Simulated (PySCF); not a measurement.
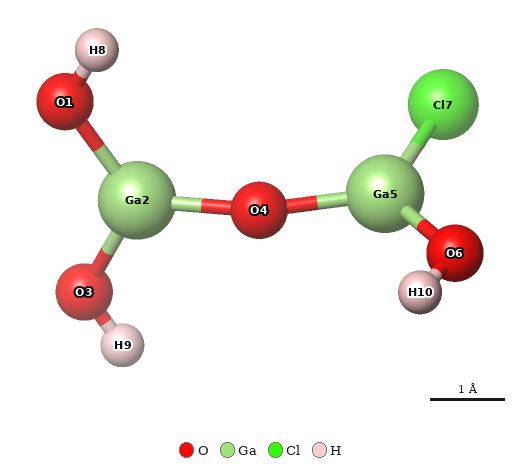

**Figure 1.** The structure as given in the input (ball-and-stick view, seen at a tilt; atoms are numbered from 1 in the order of the input). Sticks mark near contacts. Bond lengths as drawn: Cl–Ga 2.06 Å, Ga–O 1.73 to 1.76 Å and H–O 0.93 to 0.98 Å.

# Geometry relaxation of Ga2H3ClO4

Ga2H3ClO4, computed with PBE0-D3(BJ)/def2-SVP geometry optimisation, gas phase (PySCF 2.14.0).

### Input file
```
{"job": {"xc": "PBE0", "basis": "def2-SVP", "d3": "d3bj", "grid": 2, "kind": "geom", "shake": 0.01}, "charge": 0, "multiplicity": 1}
O      0.455924    -1.202991     2.554430
Ga    -0.281834    -1.152904     0.974940
O     -1.426663    -2.384949     0.540918
O      0.217400     0.065806    -0.197440
Ga     0.105631     1.597597    -1.014000
O      1.138061     1.790674    -2.393487
Cl    -1.143865     3.076673    -0.309570
H      1.076761    -0.485546     2.784398
H     -1.792106    -2.368698    -0.310087
H      1.692244     1.038755    -2.628630
```

The first line tells a small driver script what to run in PySCF; the rest is the geometry in Å.

Launched with:
```bash
OMP_NUM_THREADS=1 python <driver script> task.json out
```

### What the program printed
```
step   0  E = -4610.96662830  max force = 0.037547
step   1  E = -4610.97108842  max force = 0.013392
step   2  E = -4610.97283206  max force = 0.004050
step   3  E = -4610.97313141  max force = 0.002097
step   4  E = -4610.97327758  max force = 0.002052
step   5  E = -4610.97344663  max force = 0.001733
step   6  E = -4610.97359684  max force = 0.002227
step   7  E = -4610.97374770  max force = 0.001490
step   8  E = -4610.97380957  max force = 0.000615
step   9  E = -4610.97382036  max force = 0.000325
optimisation converged
```

### Trajectory as extended XYZ (Å, eV, eV/Å), 10 frames, from step=0 to step=9
```
10
Properties=species:S:1:pos:R:3:forces:R:3 step=0 energy=-125470.79285
O     0.4559   -1.2030    2.5544    0.6854   0.4060   0.9246
Ga   -0.2818   -1.1529    0.9749    0.2804   0.5703  -0.2928
O    -1.4267   -2.3849    0.5409    0.2276  -0.7236   1.8426
O     0.2174    0.0658   -0.1974    0.0595  -0.3376   0.0928
Ga    0.1056    1.5976   -1.0140    0.3735  -0.8764   0.1348
O     1.1381    1.7907   -2.3935    0.5500   0.4069  -0.9531
Cl   -1.1439    3.0767   -0.3096   -0.7812   0.9760   0.3640
H     1.0768   -0.4855    2.7844   -0.5232  -0.5421  -0.3212
H    -1.7921   -2.3687   -0.3101   -0.7623   0.1210  -1.9307
H     1.6922    1.0388   -2.6286   -0.1097  -0.0005   0.1390
10
Properties=species:S:1:pos:R:3:forces:R:3 step=1 energy=-125470.91421
O     0.4069   -1.2079    2.7204   -0.4638  -0.1290  -0.6550
Ga   -0.3376   -1.1745    1.0876   -0.1389  -0.3755   0.2235
O    -1.5617   -2.4263    0.6877    0.4176   0.4964   0.1549
O     0.2334   -0.0278   -0.1537   -0.0733   0.2191  -0.0663
Ga    0.1118    1.5446   -0.9577    0.1530   0.1281  -0.2289
O     1.1250    1.8826   -2.4075   -0.4988  -0.1324   0.6886
Cl   -1.2053    3.0950   -0.2441    0.2723  -0.3722  -0.1369
H     1.0806   -0.5301    2.7918    0.2189   0.1941   0.0940
H    -1.8948   -2.3428   -0.2125    0.0242   0.0075   0.0153
H     1.6627    1.1069   -2.6009    0.0889  -0.0360  -0.0891
10
Properties=species:S:1:pos:R:3:forces:R:3 step=2 energy=-125470.96166
O     0.3933   -1.1883    2.6999    0.0095   0.0796  -0.1651
Ga   -0.3242   -1.1803    1.0769   -0.0935  -0.0893   0.1429
O    -1.5744   -2.3795    0.6968    0.0758   0.1120  -0.0042
O     0.2583   -0.0545   -0.1651    0.0745  -0.0018  -0.0805
Ga    0.1252    1.5075   -0.9535   -0.0519   0.1966  -0.0698
O     1.1093    1.8889   -2.3829   -0.0905  -0.1461   0.2083
Cl   -1.2228    3.0010   -0.2285    0.0943  -0.1403  -0.0360
H     1.0816   -0.5178    2.7801   -0.0266  -0.0501   0.0576
H    -1.8988   -2.2957   -0.2062   -0.0080  -0.0297   0.0105
H     1.6733    1.1380   -2.6064    0.0164   0.0693  -0.0636
10
Properties=species:S:1:pos:R:3:forces:R:3 step=3 energy=-125470.96981
O     0.3911   -1.1751    2.6935    0.0550   0.0336   0.0117
Ga   -0.3199   -1.1813    1.0749   -0.0419   0.0627   0.0432
O    -1.5928   -2.3511    0.7099   -0.0391  -0.0243  -0.0290
O     0.2801   -0.0779   -0.1794    0.1078  -0.0941  -0.0643
Ga    0.1315    1.4834   -0.9594   -0.0725   0.0968   0.0166
O     1.1046    1.9062   -2.3726    0.0426  -0.0730  -0.0021
Cl   -1.2440    2.9289   -0.2181   -0.0167  -0.0011   0.0167
H     1.0910   -0.5191    2.7841   -0.0251  -0.0334   0.0226
H    -1.9153   -2.2810   -0.1946   -0.0033  -0.0207   0.0106
H     1.6946    1.1865   -2.6273   -0.0069   0.0533  -0.0258
10
Properties=species:S:1:pos:R:3:forces:R:3 step=4 energy=-125470.97378
O     0.3885   -1.1639    2.6918    0.0364  -0.0020   0.0649
Ga   -0.3180   -1.1758    1.0731   -0.0190   0.0988  -0.0063
O    -1.6088   -2.3293    0.7242   -0.0542  -0.0503  -0.0135
O     0.3039   -0.0993   -0.1964    0.1012  -0.1055  -0.0539
Ga    0.1360    1.4662   -0.9658   -0.0415   0.0076   0.0377
O     1.1014    1.9212   -2.3703    0.0535   0.0038  -0.0658
Cl   -1.2640    2.8726   -0.2055   -0.0566   0.0544   0.0319
H     1.0996   -0.5227    2.7919   -0.0117  -0.0091  -0.0037
H    -1.9289   -2.2784   -0.1821    0.0023  -0.0066   0.0031
H     1.7110    1.2289   -2.6498   -0.0104   0.0088   0.0057
10
Properties=species:S:1:pos:R:3:forces:R:3 step=5 energy=-125470.97838
O     0.3784   -1.1399    2.6925   -0.0083  -0.0310   0.0753
Ga   -0.3150   -1.1620    1.0683   -0.0065   0.0762  -0.0264
O    -1.6301   -2.2969    0.7451   -0.0354  -0.0392   0.0105
O     0.3458   -0.1352   -0.2265    0.0707  -0.0745  -0.0455
Ga    0.1442    1.4403   -0.9744   -0.0008  -0.0697   0.0477
O     1.0942    1.9382   -2.3728    0.0233   0.0891  -0.0869
Cl   -1.2840    2.7964   -0.1767   -0.0608   0.0697   0.0276
H     1.1055   -0.5200    2.8024    0.0121   0.0208  -0.0260
H    -1.9418   -2.2799   -0.1650    0.0070   0.0086  -0.0082
H     1.7236    1.2786   -2.6819   -0.0013  -0.0501   0.0319
10
Properties=species:S:1:pos:R:3:forces:R:3 step=6 energy=-125470.98247
O     0.3620   -1.1048    2.6951   -0.0353  -0.0304   0.0490
Ga   -0.3124   -1.1468    1.0621   -0.0075   0.0247  -0.0106
O    -1.6488   -2.2656    0.7608   -0.0064  -0.0128   0.0213
O     0.3885   -0.1744   -0.2569    0.0327  -0.0271  -0.0338
Ga    0.1551    1.4123   -0.9791    0.0179  -0.0835   0.0428
O     1.0854    1.9467   -2.3778   -0.0064   0.1145  -0.0684
Cl   -1.2889    2.7305   -0.1391   -0.0324   0.0411   0.0107
H     1.1028   -0.5020    2.8059    0.0221   0.0296  -0.0331
H    -1.9463   -2.2816   -0.1539    0.0086   0.0155  -0.0140
H     1.7233    1.3052   -2.7060    0.0068  -0.0716   0.0362
10
Properties=species:S:1:pos:R:3:forces:R:3 step=7 energy=-125470.98658
O     0.3385   -1.0509    2.6988   -0.0371  -0.0154   0.0104
Ga   -0.3115   -1.1317    1.0559   -0.0169  -0.0235   0.0160
O    -1.6701   -2.2299    0.7716    0.0179   0.0092   0.0201
O     0.4347   -0.2236   -0.2879   -0.0038   0.0238  -0.0166
Ga    0.1719    1.3757   -0.9796    0.0192  -0.0494   0.0202
O     1.0761    1.9489   -2.3825   -0.0198   0.0766  -0.0258
Cl   -1.2810    2.6587   -0.0905    0.0051  -0.0048  -0.0065
H     1.0931   -0.4629    2.7975    0.0183   0.0216  -0.0270
H    -1.9457   -2.2786   -0.1489    0.0079   0.0156  -0.0129
H     1.7147    1.3139   -2.7233    0.0093  -0.0538   0.0221
10
Properties=species:S:1:pos:R:3:forces:R:3 step=8 energy=-125470.98826
O     0.3249   -1.0170    2.7018   -0.0166  -0.0027  -0.0026
Ga   -0.3145   -1.1265    1.0562   -0.0169  -0.0218   0.0156
O    -1.6823   -2.2131    0.7727    0.0154   0.0068   0.0110
O     0.4532   -0.2489   -0.2978   -0.0095   0.0316  -0.0092
Ga    0.1835    1.3549   -0.9776    0.0055  -0.0051   0.0011
O     1.0747    1.9451   -2.3838   -0.0087   0.0121   0.0049
Cl   -1.2711    2.6246   -0.0679    0.0156  -0.0204  -0.0082
H     1.0859   -0.4339    2.7835    0.0065   0.0074  -0.0115
H    -1.9429   -2.2704   -0.1519    0.0035   0.0092  -0.0058
H     1.7094    1.3048   -2.7241    0.0053  -0.0172   0.0047
10
Properties=species:S:1:pos:R:3:forces:R:3 step=9 energy=-125470.98855
O     0.3219   -1.0092    2.7035   -0.0028   0.0043   0.0002
Ga   -0.3187   -1.1264    1.0592   -0.0053  -0.0037   0.0017
O    -1.6855   -2.2122    0.7715    0.0030  -0.0011   0.0031
O     0.4507   -0.2502   -0.2952   -0.0041   0.0064  -0.0005
Ga    0.1862    1.3524   -0.9773   -0.0028   0.0167  -0.0054
O     1.0803    1.9390   -2.3837    0.0029  -0.0152   0.0085
Cl   -1.2674    2.6243   -0.0703    0.0091  -0.0126  -0.0046
H     1.0839   -0.4257    2.7755   -0.0004   0.0001  -0.0006
H    -1.9424   -2.2642   -0.1545   -0.0007   0.0032  -0.0004
H     1.7118    1.2917   -2.7177    0.0010   0.0019  -0.0019
```

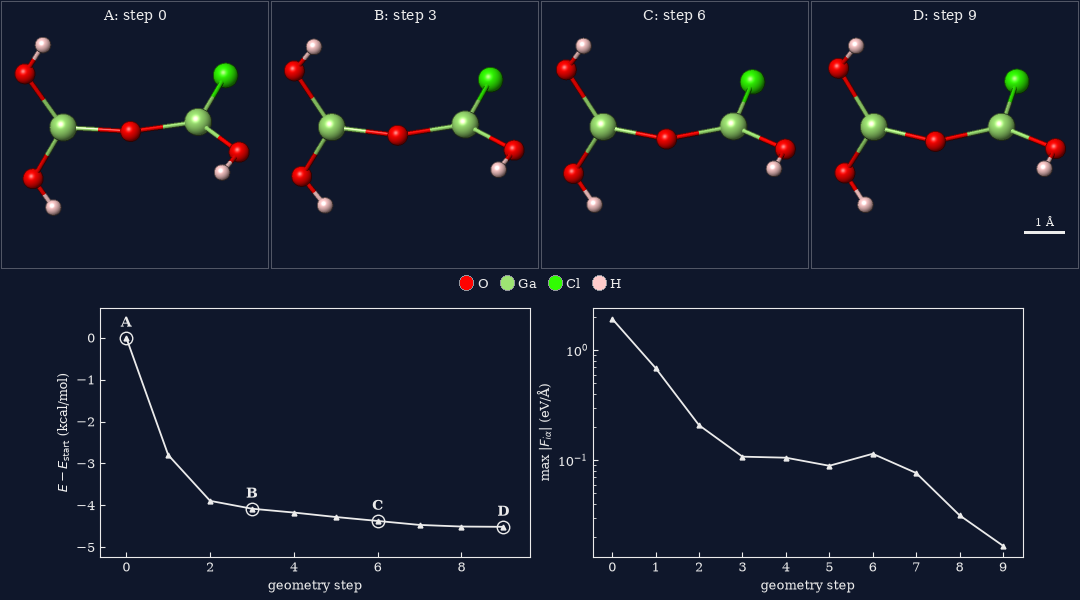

**Figure 2.** Frames of the relaxation (ball-and-stick view, seen at a tilt) above the curves, on which the letters mark them (steps are counted from 0).

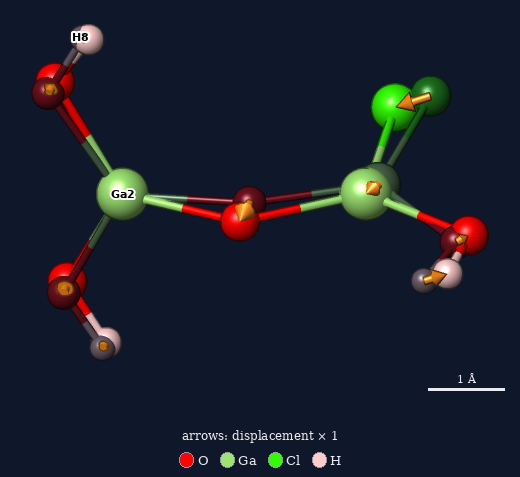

**Figure 3.** Start (faint) and end (solid) with the displacements as orange arrows, at true length (ball-and-stick view, seen at a tilt). The two geometries are laid on each other by the best rigid fit. Over 9 geometry steps the energy falls by 4.51 kcal/mol. Largest force component: 1.9 eV/Å at the start, 0.017 eV/Å at the end. The largest move after the best rigid fit is that of Cl7, 0.50 Å. Largest moves by element: Cl 0.50 Å, O 0.45 Å, H 0.33 Å, Ga 0.26 Å. Among the contacts that change: Ga5–Cl7 2.060 → 2.134 Å, O3–H9 0.926 → 0.962 Å, Ga5–O6 1.734 → 1.767 Å, Ga2–O3 1.737 → 1.769 Å. Among the angles that change: Ga2–O4–Ga5 154.5° → 132.4°, O4–Ga5–O6 115.7° → 122.3°, Ga2–O3–H9 118.5° → 113.3°. (Atoms are counted from 1 in the order of the input.)

### Summary

| quantity | value |
| --- | --- |
| outcome | converged |
| total energy | −4610.973820 hartree |
| dipole moment | 2.85 D |
| point group | C1 |
| hardware | 1 CPU thread, shared host |
| wall time | 1.8 min |
| peak memory | 0.77 GiB |

Hardware used: one thread of Intel Xeon 6975P-C. The machine was shared with other jobs.
